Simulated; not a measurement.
A series of calculations on CH$_{4}$BFO

### Relaxation

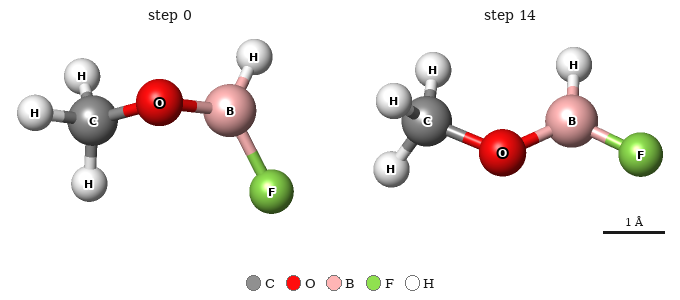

The structure of CH₄BFO before (left) and after (right) a relaxation, at one scale.

A ball-and-stick model, seen from a free direction.

The run was meant to prepare an end point of a later path (hydrogen shift) calculation, from a guessed geometry; whether the relaxed structure still is that end point isn't judged here.

Computed with RKS PBE0/cc-pVDZ. (no spin polarisation; force threshold 0.02 eV/Å; at most 50 steps)

Question: Summarise the run.

Answer: The F atom moves most after the best rigid fit: 0.96 Å. By element the largest moves are F 0.96 Å, O 0.93 Å, H 0.68 Å, B 0.18 Å, C 0.10 Å. Near-neighbour distances that change, for instance: B–F 1.518 → 1.336 Å, B–O 1.446 → 1.343 Å, C–H 1.187 → 1.100 Å, B–H 1.173 → 1.207 Å. Among the angles between lasting bonds that change: C–O–B 106.5° → 121.0°, O–C–H 115.3° → 109.0°, H–C–H 103.2° → 109.2°. Among other motions, torsion angles change about B–O by about 90°, C–O by about 60°. The energy falls by 32.9 kcal/mol in 14 geometry steps. Largest force component: 3.8 eV/Å at the start, 0.0032 eV/Å at the end. The run took 69 s on 1 thread of Arm Neoverse N1 (shared host), peak memory 0.15 GiB.

### Relaxation

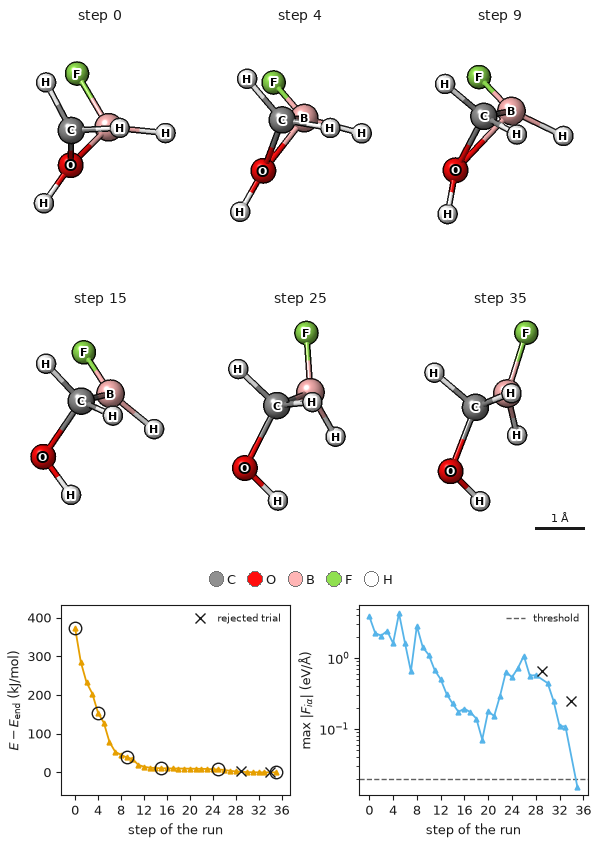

Frames of a relaxation of CH4BFO, marked on the history of the run. A ball-and-stick model, seen from a free direction.

The run was meant to prepare an end point of a later path (hydrogen shift) calculation, from a guessed geometry; whether the relaxed structure still is that end point isn't judged here.

Computed with RKS PBE0/cc-pVDZ. Settings: no spin polarisation; force threshold 0.02 eV/Å; at most 50 steps.

Question: Describe the path.

Answer: The largest move after the best rigid fit is that of the F atom, 1.32 Å. Largest moves by element: F 1.32 Å, H 1.20 Å, O 1.03 Å, C 0.60 Å, B 0.38 Å. Near-neighbour distances that change, for instance: B–O 1.446 → 2.525 Å, B–C 2.276 → 1.562 Å, B–F 1.518 → 1.336 Å, B–H 1.173 → 1.214 Å. New bonds form, among them: B–C (2.28 → 1.56 Å). Bonds break, among them: B–O (1.45 → 2.52 Å). Among the angles between lasting bonds that change: H–C–H 112.8° → 104.0°, C–O–H 99.5° → 107.5°, O–C–H 115.3° → 107.6°. The energy falls by 373.6 kJ/mol in 33 accepted moves (35 points after the start). Largest force component: 3.9 eV/Å at the start, 0.015 eV/Å at the end. The line search rejected the trial steps at points 29, 34 of the run, counted from 0. From step 0 to 4: the B atom moves most (0.41 Å), energy −219.6 kJ/mol. From step 4 to 9: an H atom moves most (0.38 Å), energy −115.6 kJ/mol. From step 9 to 15: an H atom moves most (0.48 Å), energy −27.8 kJ/mol. From step 15 to 25: the F atom moves most (0.68 Å), energy −3.08 kJ/mol. From step 25 to 35: the F atom moves most (0.46 Å), energy −7.56 kJ/mol.

### Path

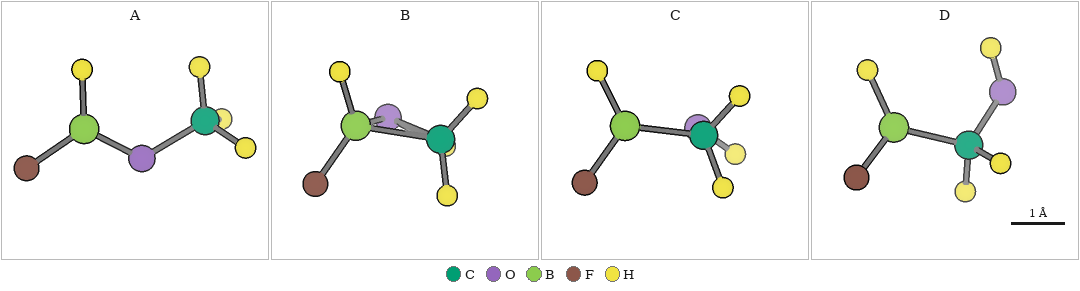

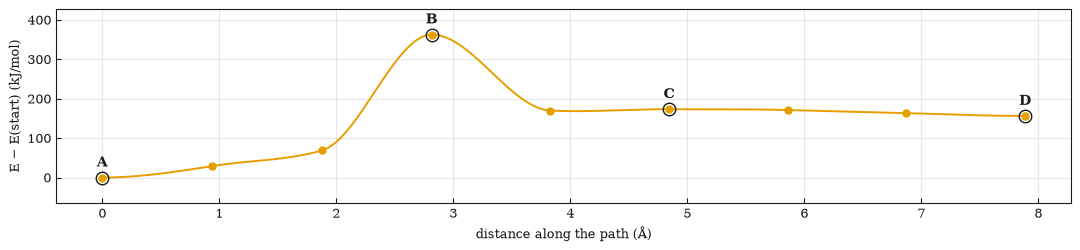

A nudged-elastic-band calculation for CH4BFO. Images are numbered from 0 (start) to 8 (end). Frames A to D are images 0, 3, 5, 8. Style: ball-and-stick. Shown at a tilt.

The calculation used RKS PBE0/cc-pVDZ. Settings: 7 movable images; climbing image; force threshold 0.03 eV/Å; iteration limit 60; starting path through a guess of the saddle point.

**Describe the mechanism and the energy profile.**

The path has more than one stage, and so few images may leave a stage unresolved. Breaking: C–H (1.10 → 1.94 Å), B–O (1.34 → 2.52 Å). Forming: B–C (2.40 → 1.56 Å), H–O (2.05 → 0.96 Å). The energy climbs by 363.0 kJ/mol to image 3 and then falls by 206.6 kJ/mol, so the end point sits at +156.3 kJ/mol. The band converged in 33 iterations. The largest component of the band force went from 39 to 0.019 eV/Å. The climbing image converged on the top of the path. Its vibrational analysis gives one imaginary mode (1488i cm⁻¹), as a transition state must have.

Cost: 14 min on 1 thread of Arm Neoverse N1, on a shared host, peak memory 0.15 GiB.
